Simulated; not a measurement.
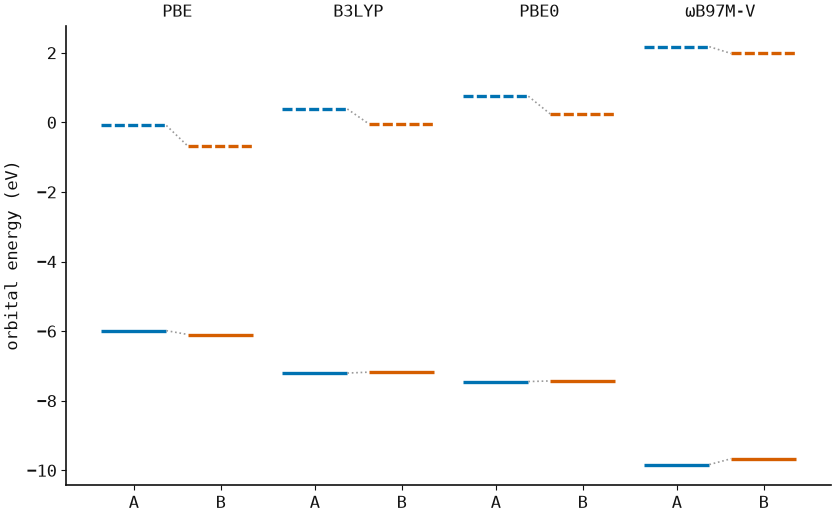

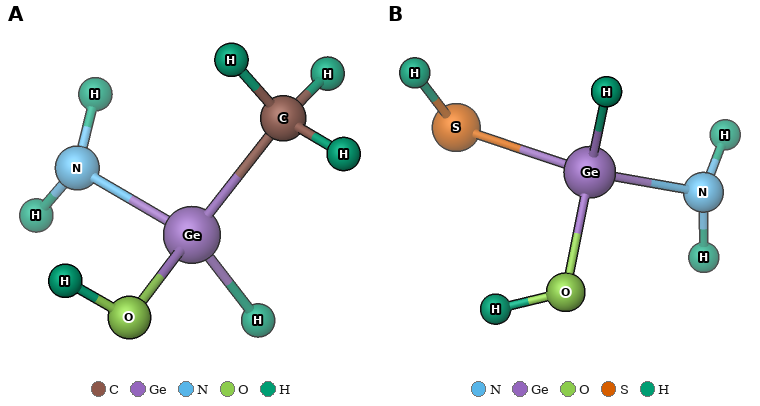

One change: A, CH₇GeNO (SMILES [CH3][Ge@H]([NH2])[OH]), becomes B, GeNH₅SO (SMILES [NH2][Ge@H]([OH])[SH]). CH₃ on Ge is replaced by SH. HOMO (solid) and LUMO (dashed) computed in def2-TZVPP at PBE0-D4/def2-TZVP geometries, both minima by their frequencies, gas phase. Empty levels above zero depend strongly on the basis.

Q: What does the change do to HOMO and LUMO?

A: PBE: the HOMO falls by 0.11 eV, the LUMO falls by 0.60 eV, and the separation goes from 5.90 to 5.41 eV. B3LYP: the HOMO rises by 0.03 eV, the LUMO falls by 0.43 eV, and the separation goes from 7.59 to 7.13 eV. PBE0: the HOMO rises by 0.02 eV, the LUMO falls by 0.51 eV, and the separation goes from 8.20 to 7.68 eV. ωB97M-V: the HOMO rises by 0.17 eV, the LUMO falls by 0.19 eV, and the separation goes from 12.01 to 11.65 eV.

Q: Do the functionals agree on the effect?

A: Not on every direction; the HOMO shift lies between −0.11 and 0.17 eV and the LUMO shift between −0.60 and −0.19 eV, while the separations themselves differ by up to 6.2 eV between functionals.
